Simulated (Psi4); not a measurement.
# Run report: C$_{3}$H$_{4}$F$_{2}$, excited-state calculation

- system: C$_{3}$H$_{4}$F$_{2}$, SMILES CC(F)=CF
- method: CIS/aug-cc-pVDZ, RHF (Psi4 1.11)

The geometry comes from this level: PBE0-D4/def2-TZVP.

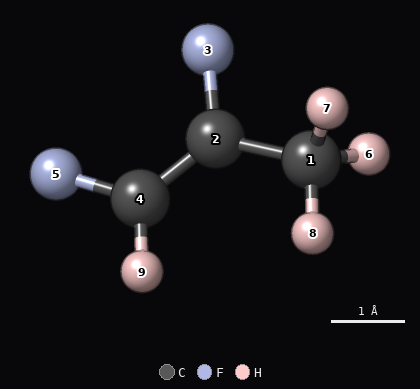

**Figure 1.** The input geometry (ball-and-stick view, seen at a tilt; atoms are numbered from 1 in the order of the input).

Input (calc.py):
```python
import psi4

psi4.set_memory('1600 MB')
psi4.set_num_threads(1)
psi4.core.set_output_file('c3h4f2.out', False)

mol = psi4.geometry("""
0 1
C      0.766000    -0.538500     0.678800
C      0.118800     0.302000    -0.350000
F      0.973700     0.962100    -1.142100
C     -1.184900     0.440400    -0.533100
F     -1.690600     1.221500    -1.488200
H      1.405700    -1.291600     0.210700
H      1.392600     0.072900     1.333800
H      0.016700    -1.045800     1.286400
H     -1.924000    -0.065400     0.072700
symmetry c1
""")

psi4.set_options(dict(basis='aug-cc-pVDZ', reference='rhf', puream=True, scf_type='df', save_jk=True))

from psi4.driver.procrouting.response.scf_response import tdscf_excitations
e_tot, wfn = psi4.energy('hf', molecule=mol, return_wfn=True)
states = tdscf_excitations(wfn, states=2, tda=True)
for k, s in enumerate(states, 1):
    print(f"root {k}: {s['EXCITATION ENERGY'] * 27.211386:.4f} eV  f = {s['OSCILLATOR STRENGTH (LEN)']:.4f}  {s['SYMMETRY']}")
print('E =', round(e_tot, 9))
```

Hardware: 1 thread of Intel Xeon @ 2.50GHz (Skylake/Cascade Lake), 16 GiB of memory available, shared host.

Run as:
```bash
python calc.py
```

The program's output:
```
=> Loading Basis Set <=

    Name: AUG-CC-PVDZ
    Role: ORBITAL
    Keyword: BASIS

         ---------------------------------------------------------
                                   SCF
                              RHF Reference
                        1 Threads,   1525 MiB Core
         ---------------------------------------------------------

  ==> Geometry <==

    Molecular point group: c1
    Full point group: C1

    Geometry (in Angstrom), charge = 0, multiplicity = 1:

       Center              X                  Y                   Z               Mass
    ------------   -----------------  -----------------  -----------------  -----------------
         C            0.975196196927    -1.071430805233     1.313145511182    12.000000000000
         C            0.327996196927    -0.230930805233     0.284345511182    12.000000000000
         F            1.182896196927     0.429169194767    -0.507754488818    18.998403162730
         C           -0.975703803073    -0.092530805233     0.101245511182    12.000000000000
         F           -1.481403803073     0.688569194767    -0.853854488818    18.998403162730
         H            1.614896196927    -1.824530805233     0.845045511182     1.007825032230
         H            1.601796196927    -0.460030805233     1.968145511182     1.007825032230
         H            0.225896196927    -1.578730805233     1.920745511182     1.007825032230
         H           -1.714803803073    -0.598330805233     0.707045511182     1.007825032230

  Running in c1 symmetry.

  Rotational constants: A =      0.33093  B =      0.12570  C =      0.09267 [cm^-1]
  Rotational constants: A =   9920.89947  B =   3768.33550  C =   2778.25764 [MHz]
  Nuclear repulsion =  173.563455307554477

  Charge       = 0
  Multiplicity = 1
  Electrons    = 40
  Nalpha       = 20
  Nbeta        = 20

  ==> Algorithm <==

  SCF Algorithm Type is DF.
  DIIS enabled.
  MOM disabled.
  Fractional occupation disabled.
  Guess Type is SAD.
  Energy threshold   = 1.00e-06
  Density threshold  = 1.00e-06
  Integral threshold = 1.00e-12

  ==> Primary Basis <==

  Basis Set: AUG-CC-PVDZ
    Blend: AUG-CC-PVDZ
    Number of shells: 65
    Number of basis functions: 151
    Number of Cartesian functions: 161
    Spherical Harmonics?: true
    Max angular momentum: 2

   => Loading Basis Set <=

    Name: (AUG-CC-PVDZ AUX)
    Role: JKFIT
    Keyword: DF_BASIS_SCF

  ==> Integral Setup <==

  DFHelper Memory: AOs need 0.100 GiB; user supplied 1.118 GiB.
  SCF_SUBTYPE=INCORE selected. In-core MEM_DF algorithm will be used.
  Using in-core AOs.

  ==> MemDFJK: Density-Fitted J/K Matrices <==

    J tasked:                   Yes
    K tasked:                   Yes
    wK tasked:                   No
    Memory [MiB]:              1144
    Algorithm:                 Core
    Schwarz Cutoff:           1E-12
    Mask sparsity (%):       0.5526
    Fitting Condition:        1E-10

   => Auxiliary Basis Set <=

  Basis Set: (AUG-CC-PVDZ AUX)
    Blend: AUG-CC-PVDZ-JKFIT
    Number of shells: 188
    Number of basis functions: 558
    Number of Cartesian functions: 645
    Spherical Harmonics?: true
    Max angular momentum: 3

  Minimum eigenvalue in the overlap matrix is 3.7699170349E-05.
  Reciprocal condition number of the overlap matrix is 3.3495161302E-06.
    Using symmetric orthogonalization.

  ==> Pre-Iterations <==

  SCF Guess: Superposition of Atomic Densities via on-the-fly atomic UHF (no occupation information).

   -------------------------
    Irrep   Nso     Nmo
   -------------------------
     A        151     151
   -------------------------
    Total     151     151
   -------------------------

  ==> Iterations <==

                           Total Energy        Delta E     RMS |[F,P]|

   @DF-RHF iter SAD:  -314.05878653726973   -3.14059e+02   0.00000e+00
   @DF-RHF iter   1:  -314.71159047801302   -6.52804e-01   2.72536e-03 ADIIS/DIIS
   @DF-RHF iter   2:  -314.79902172109223   -8.74312e-02   9.93780e-04 ADIIS/DIIS
   @DF-RHF iter   3:  -314.80955552613432   -1.05338e-02   2.66561e-04 ADIIS/DIIS
   @DF-RHF iter   4:  -314.81074776912396   -1.19224e-03   8.88682e-05 DIIS
   @DF-RHF iter   5:  -314.81085589091572   -1.08122e-04   2.00883e-05 DIIS
   @DF-RHF iter   6:  -314.81086284491147   -6.95400e-06   5.16128e-06 DIIS
   @DF-RHF iter   7:  -314.81086340884974   -5.63938e-07   1.76723e-06 DIIS
   @DF-RHF iter   8:  -314.81086346320780   -5.43581e-08   5.52738e-07 DIIS
  Energy and wave function converged.

  ==> Post-Iterations <==

    Orbital Energies [Eh]
    ---------------------

    Doubly Occupied:

       1A    -26.328062     2A    -26.325332     3A    -11.341255
       4A    -11.328553     5A    -11.257674     6A     -1.646720
       7A     -1.631661     8A     -1.096649     9A     -0.975852
      10A     -0.835144    11A     -0.761777    12A     -0.743001
      13A     -0.714686    14A     -0.684034    15A     -0.683232
      16A     -0.601325    17A     -0.587399    18A     -0.575465
      19A     -0.560326    20A     -0.371349

    Virtual:

      21A      0.031609    22A      0.044840    23A      0.055452
      24A      0.059296    25A      0.094870    26A      0.105303
      27A      0.109602    28A      0.132782    29A      0.137389
      30A      0.153375    31A      0.157168    32A      0.160382
      33A      0.170546    34A      0.172240    35A      0.191121
      36A      0.208860    37A      0.232957    38A      0.274036
      39A      0.282203    40A      0.293240    41A      0.302491
      42A      0.317314    43A      0.323442    44A      0.349204
      45A      0.349844    46A      0.369266    47A      0.381687
      48A      0.396554    49A      0.396657    50A      0.423410
      51A      0.425502    52A      0.436298    53A      0.476476
      54A      0.490179    55A      0.492634    56A      0.504088
      57A      0.516324    58A      0.526500    59A      0.553198
      60A      0.568040    61A      0.571749    62A      0.584588
      63A      0.602348    64A      0.614680    65A      0.628716
      66A      0.660455    67A      0.665034    68A      0.678629
      69A      0.691345    70A      0.728994    71A      0.764934
      72A      0.784489    73A      0.790027    74A      0.803287
      75A      0.814129    76A      0.817761    77A      0.866294
      78A      0.878331    79A      0.933466    80A      0.977891
      81A      1.031336    82A      1.065821    83A      1.102553
      84A      1.103290    85A      1.121472    86A      1.126678
      87A      1.175632    88A      1.253635    89A      1.292268
      90A      1.338812    91A      1.395735    92A      1.410726
      93A      1.459829    94A      1.511236    95A      1.523870
      96A      1.554315    97A      1.561946    98A      1.597047
      99A      1.598815   100A      1.610662   101A      1.654614
     102A      1.690191   103A      1.736343   104A      1.776348
     105A      1.780240   106A      1.792842   107A      1.792874
     108A      1.820690   109A      1.875101   110A      1.926696
     111A      1.969120   112A      1.975532   113A      2.021864
     114A      2.040547   115A      2.042515   116A      2.106334
     117A      2.156887   118A      2.168093   119A      2.192717
     120A      2.237425   121A      2.255169   122A      2.283061
     123A      2.327251   124A      2.328680   125A      2.427715
     126A      2.500823   127A      2.510278   128A      2.578807
     129A      2.629355   130A      2.686854   131A      2.689292
     132A      2.775607   133A      2.855452   134A      2.885245
     135A      2.892218   136A      2.964954   137A      3.086188
     138A      3.146469   139A      3.363804   140A      3.596127
     141A      3.875823   142A      4.966694   143A      4.967331
     144A      5.002846   145A      5.021739   146A      5.027955
     147A      5.043228   148A      5.087482   149A      5.100110
     150A      5.123837   151A      5.221204

    Final Occupation by Irrep:
              A
    DOCC [    20 ]
    NA   [    20 ]
    NB   [    20 ]

  @DF-RHF Final Energy:  -314.81086346320780

   => Energetics <=

    Nuclear Repulsion Energy =            173.5634553075544773
    One-Electron Energy =                -778.6495025936383172
    Two-Electron Energy =                 290.2751838228760448
    Total Energy =                       -314.8108634632077951

Computation Completed

Properties will be evaluated at   0.000000,   0.000000,   0.000000 [a0]

Properties computed using the SCF density matrix

 Multipole Moments:

 ------------------------------------------------------------------------------------
     Multipole            Electronic (a.u.)      Nuclear  (a.u.)        Total (a.u.)
 ------------------------------------------------------------------------------------

 L = 1.  Multiply by 2.5417464519 to convert [e a0] to [Debye]
 Dipole X            :         -1.8995399            1.9013439            0.0018040
 Dipole Y            :          4.4561031           -5.2370589           -0.7809558
 Dipole Z            :         -5.4363562            6.3852342            0.9488781
 Magnitude           :                                                    1.2289283

 ------------------------------------------------------------------------------------

	total time  =          2 seconds =       0.03 minutes

******************************************************************************************
**********                               WARNING                                **********
**********       The names of excited state variables changed between 1.5       **********
**********     and 1.6. For a quick solution, remove the symmetry specifier     **********
**********   from the variable name. For full details, see 'Notes on Psivars'   **********
**********                        in the documentation.                         **********
******************************************************************************************

         ---------------------------------------------------------
                         TDSCF excitation energies
         ---------------------------------------------------------

  ==> Options <==

     Residual threshold  : 1.0000e-04
     Initial guess       : denominators
     Reference           : RHF
     Solver type         : TDA (Davidson)

  ==> Requested Excitations <==

      2 singlet states with A symmetry

  ==> Seeking the lowest 2 singlet states with A symmetry

                         Generalized Davidson Solver

  ==> Options <==

    Max number of iterations        = 60
    Eigenvector tolerance           = 1.0000e-04
    Max number of expansion vectors = 400

  => Iterations <=
                           Max[D[value]]     Max[|R|]   # vectors
  DavidsonSolver iter   1:   3.04777e-01  4.70543e-02      8
  DavidsonSolver iter   2:   1.88077e-02  2.68124e-02     10
  DavidsonSolver iter   3:   3.46276e-03  2.09836e-02     12
  DavidsonSolver iter   4:   2.59444e-03  1.83827e-02     14
  DavidsonSolver iter   5:   1.33949e-03  1.22753e-02     16
  DavidsonSolver iter   6:   3.06887e-04  4.97057e-03     18
  DavidsonSolver iter   7:   2.82310e-05  1.64215e-03     20
  DavidsonSolver iter   8:   1.91513e-06  4.53436e-04     22
  DavidsonSolver iter   9:   1.51745e-07  1.45252e-04     23
  DavidsonSolver iter  10:   2.52429e-08  7.23395e-05     24      Converged

******************************************************************************************
**********                               WARNING                                **********
**********  Length-gauge rotatory strengths are **NOT** gauge-origin invariant  **********
******************************************************************************************

                                    Excitation Energy         Total Energy        Oscillator Strength             Rotatory Strength
     #   Sym: GS->ES (Trans)        au              eV              au          au (length)    au (velocity)    au (length)    au (velocity)
    ---- -------------------- --------------- --------------- --------------- --------------- --------------- --------------- ---------------
     1        A->A (1 A)       0.25146         6.84248        -314.55941       0.0297          0.0015          0.0000          0.0000
     2        A->A (1 A)       0.28424         7.73448        -314.52663       0.0062          0.0001         -0.0003         -0.0002

Contributing excitations
Only contributions with abs(coeff) > 1.00e-01 will be printed:

Excited State    1 (1 A):   0.25146 au   181.20 nm f = 0.0297
  Sums of squares: Xssq =  1.000000e+00
     20a  ->  21a     0.707038 (49.990%)
     20a  ->  22a     0.319903 (10.234%)
     20a  ->  24a    -0.272102 ( 7.404%)
     20a  ->  25a    -0.245840 ( 6.044%)
     20a  ->  26a    -0.159318 ( 2.538%)
     20a  ->  30a    -0.123342 ( 1.521%)
     20a  ->  31a    -0.274631 ( 7.542%)
     20a  ->  34a    -0.204132 ( 4.167%)
     20a  ->  36a     0.138086 ( 1.907%)
     20a  ->  38a     0.108070 ( 1.168%)
     20a  ->  40a    -0.176459 ( 3.114%)

Excited State    2 (1 A):   0.28424 au   160.30 nm f = 0.0062
  Sums of squares: Xssq =  1.000000e+00
     20a  ->  21a     0.570913 (32.594%)
     20a  ->  22a    -0.342359 (11.721%)
     20a  ->  24a     0.319546 (10.211%)
     20a  ->  26a     0.419596 (17.606%)
     20a  ->  28a    -0.176233 ( 3.106%)
     20a  ->  30a     0.124422 ( 1.548%)
     20a  ->  32a    -0.183915 ( 3.382%)
     20a  ->  36a    -0.205784 ( 4.235%)
     20a  ->  37a    -0.167557 ( 2.808%)
     20a  ->  40a     0.261328 ( 6.829%)
     20a  ->  41a     0.147459 ( 2.174%)

******************************************************************************************
**********                               WARNING                                **********
**********       The names of excited state variables changed between 1.5       **********
**********     and 1.6. For a quick solution, remove the symmetry specifier     **********
**********   from the variable name. For full details, see 'Notes on Psivars'   **********
**********                        in the documentation.                         **********
******************************************************************************************
```

Standard output:
```
root 1: 6.8425 eV  f = 0.0297  A
root 2: 7.7345 eV  f = 0.0062  A
E = -314.810863463
```

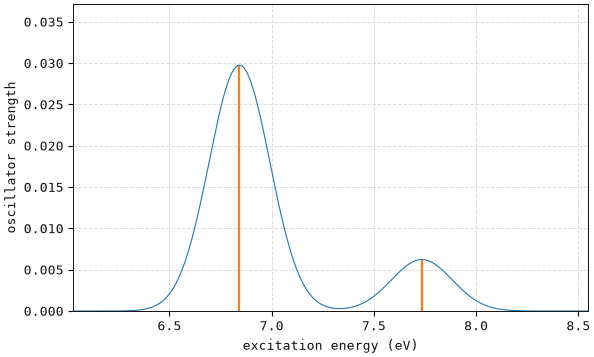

**Figure 2.** Computed excitations as sticks (degenerate states added up, dark ones marked on the axis), with a Gaussian envelope of 0.35 eV full width at half maximum, scaled to the tallest. Of the 2 states the lowest lies at 6.84 eV (f = 0.030); the strongest line is at 6.84 eV, or 181 nm (f = 0.030).

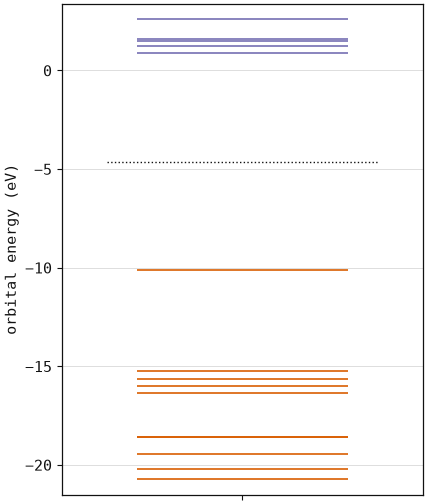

**Figure 3.** Orbital energies near the frontier (SCF reference); the dotted line parts filled from empty levels, and levels within 0.02 eV of each other stand side by side. Highest filled −10.10 eV, lowest empty 0.86 eV, 10.96 eV apart.

Summary:

| quantity | value |
| --- | --- |
| outcome | converged |
| total energy | −314.810863 hartree |
| basis functions | 151 |
| HOMO of the SCF reference | −10.10 eV |
| LUMO of the SCF reference | 0.86 eV |
| lowest excitation | 6.84 eV |
| wall time | 6 s |
| peak memory | 0.33 GiB |
